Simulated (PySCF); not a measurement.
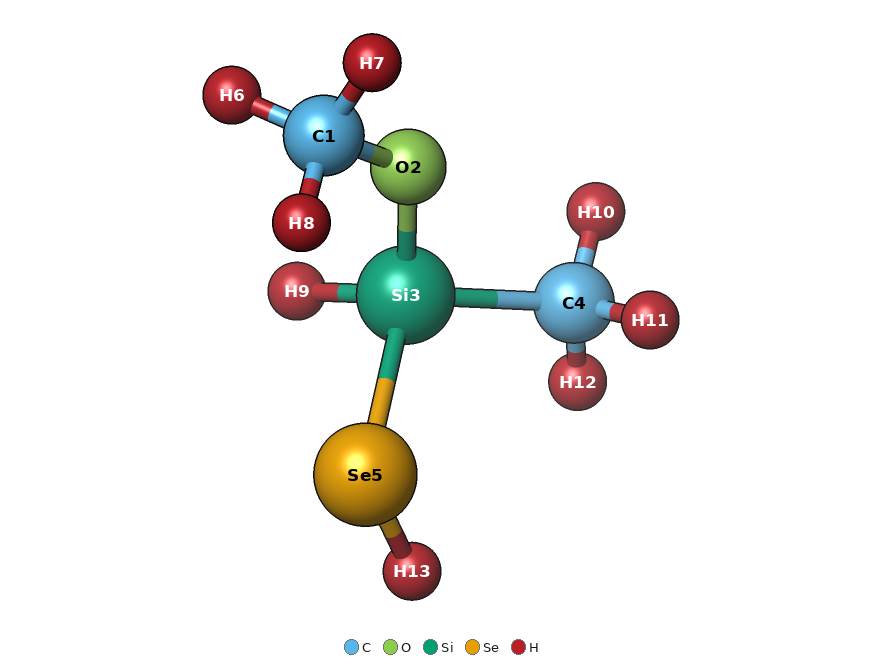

The computed structure is the end point of a GFN2-xTB optimisation. No frequency run is at hand to confirm it as a minimum. Method: B3LYP/pcJ-1 (pcSseg-1 on Se) indirect spin-spin coupling, non-relativistic, gas phase (PySCF 2.14.0). Isotopes: 13C, 1H, 17O, 29Si.

Give the spin–spin coupling constants of these pairs, with the number of bonds between them: O2/Si3, Si3/H9, Si3/C4, C1/Si3, Si3/H10, Si3/H12, Si3/H11, Si3/H7, Si3/H8.

```csv
pair,bonds apart,J (Hz)
"O2, Si3",1,−32.1
"Si3, H9",1,−255.5
"Si3, C4",1,−64.9
"C1, Si3",2,3.0
"Si3, H10",2,6.3
"Si3, H12",2,2.1
"Si3, H11",2,9.0
"Si3, H7",3,−14.0
"Si3, H8",3,−5.5
```

The geometry is semi-empirical. Around Se, Si such bond lengths and angles can be off by a tenth of an ångström or more and by several degrees, and values that hang on the shape move with them.

The PySCF run behind this (13 atoms in its input) took 2 min (wall time) on one thread of Intel Xeon at 2.5 GHz, with a peak memory of 0.95 GiB. The host was shared, so the time is rough.
